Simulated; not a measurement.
# Where Te sits on Al(111)

Te atoms on one face of an Al(111) slab of four planes, one for every 16 atoms of the outermost plane. The atoms were relaxed with RPBE. Deeper planes are drawn paler.

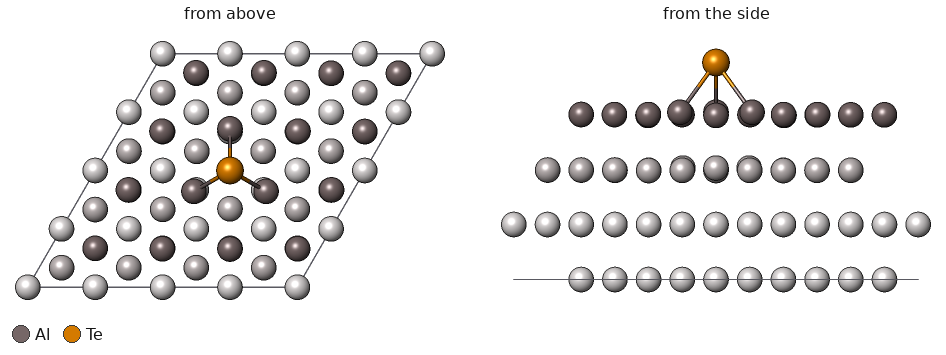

Each Te sits in a hollow between three atoms, 2.20 Å above the outermost plane of Al, with Te–Al distances of 2.76 Å. No atom of the second plane lies below it, which makes it the fcc hollow. Whether another site would be lower in energy isn't told by this run.

Run time: 4.8 min on 4 threads of Arm Neoverse V2, shared host (relaxation of atoms, RPBE, Al64Te, 65 atoms, k-mesh 3×3×1, cutoff 420 eV).
